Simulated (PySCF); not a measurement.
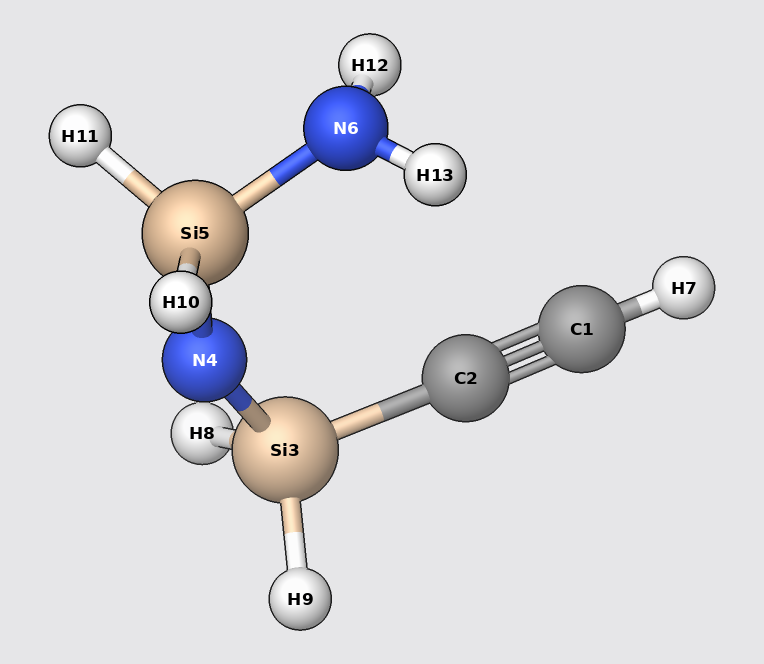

The species is neutral and a spin doublet. The geometry was computed by an optimisation with GFN2-xTB. No frequency run is at hand to confirm it as a minimum. Method: UKS B3LYP, pcH-1 on C H N Si, non-relativistic (PySCF 2.14.0). Fermi-contact and spin-dipolar terms alone, no spin-orbit part.

Which nucleus has the largest dipolar (anisotropic) hyperfine coupling?

14N at N4: principal values −38.1, −36.6, 74.7 MHz.

List the isotropic and dipolar parts for the nuclei with the largest dipolar parts, one of each equivalent set.

```csv
atom,isotope,a_iso (MHz),dipolar part (MHz)
N4,14N,25.9,"−38.1, −36.6, 74.7"
H8,1H,96.9,"−4.1, −1.7, 5.8"
H10,1H,102.5,"−4.1, −1.5, 5.7"
H12,1H,−0.7,"−2.2, −1.6, 3.8"
Si3,29Si,50.2,"−2.1, −0.8, 2.9"
Si5,29Si,47.7,"−2.0, −0.8, 2.9"
C2,13C,−5.3,"−0.8, −0.3, 1.1"
C1,13C,−1.3,"−0.5, −0.5, 1.0"
```

The geometry is semi-empirical. Around Si such bond lengths and angles can be off by a tenth of an ångström or more and by several degrees, and values that hang on the shape move with them.

Run time: the PySCF run behind this (13 atoms in its input) took 58 s on one thread of Arm Neoverse V1, with a peak memory of 0.81 GiB. The host was shared with other jobs, which can slow a run.
